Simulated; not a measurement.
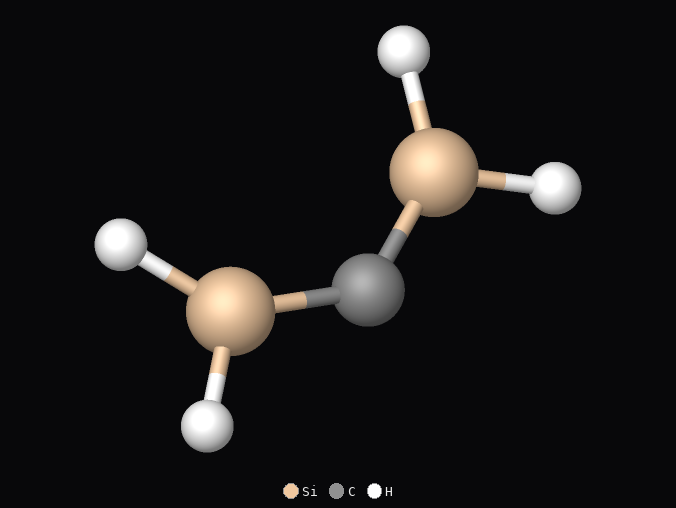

The picture shows the input geometry.

The calculation was set up as follows.

```yaml
crystal:
  periodic: [false, false, false]
  atoms:
    - {symbol: Si, position_ang: [-1.315800, 0.367370, -0.873200]}
    - {symbol: C, position_ang: [0.402030, 0.171730, -0.547810]}
    - {symbol: Si, position_ang: [1.336180, -0.359600, 0.845190]}
    - {symbol: H, position_ang: [-2.607980, 0.162020, -0.180420]}
    - {symbol: H, position_ang: [-1.713100, 0.876280, -2.194670]}
    - {symbol: H, position_ang: [1.097330, -0.816610, 2.232920]}
    - {symbol: H, position_ang: [2.801340, -0.401180, 0.718000]}
basis:
  gaussian: {orbitals: def2-SVP}
hamiltonian: {xc: pbe, dispersion: d4}
md: {n_steps: 60, timestep: 0.5, temperature: 200, ensemble: nvt_nose_hoover, seed: 786, initial_velocities: maxwell_boltzmann}
```

Command:

```sh
dft run in.yaml --threads 2 --pin off --events-out ev --progress --plain --max-ram 3481MiB
```

Output (its end):

```
mean field -16837.61123958 eV, -618.7708001119 hartree, gradient 1.9e-5 eV, S^2 0.000000; 0 other end points of the search recorded, 0 dependent functions left out
the calculation of the forces begins
reference -16837.61127466 eV, -618.7708014011 hartree; 19, 19 occupied and 51, 51 virtual orbitals, 782 factors
782 factors; their error is unknown
mean field -16837.61123958 eV, -618.7708001119 hartree, gradient 1.8e-5 eV, S^2 0.000000; 2 other end points of the search recorded, 0 dependent functions left out
the calculation of the forces begins
reference -16837.61127466 eV, -618.7708014011 hartree; 19, 19 occupied and 51, 51 virtual orbitals, 782 factors
md step    60: t =    30.00 fs  T =   333.5 K  F+E_penalty+E_count = -16837.77285288 eV  E_kin = 0.215569 eV  conserved = -16837.55715504 eV  (44 SCF iters)
Total energy: -16837.77288796 eV, -618.7767405800 hartree
Atom 0 at    -1.273143     0.368640    -0.871945 Å, force    -1.297403    -0.119751     0.248384 eV/Å
Atom 1 at     0.325454     0.155114    -0.484806 Å, force     2.185144    -0.206696     0.432163 eV/Å
Atom 2 at     1.331433    -0.349999     0.808448 Å, force    -0.748024     0.214941    -0.212965 eV/Å
Atom 3 at    -2.478275     0.229664     0.013467 Å, force    -0.204282     0.312473     0.234909 eV/Å
Atom 4 at    -1.752858     0.696679    -2.212644 Å, force    -0.252777     0.030144    -0.821818 eV/Å
Atom 5 at     0.855161    -0.902766     2.107427 Å, force    -0.101091    -0.494775     0.278783 eV/Å
Atom 6 at     2.809781    -0.307962     0.905604 Å, force     0.418433     0.263663    -0.159456 eV/Å
Dipole moment:    -0.103934    -0.070022     0.220747 e Å
```

The calculation finished and met its thresholds.

The calculation behind this (7 atoms in its input) took 47 s (wall time) on 2 threads of Arm Neoverse V2. The host was shared, and the program was a development build.
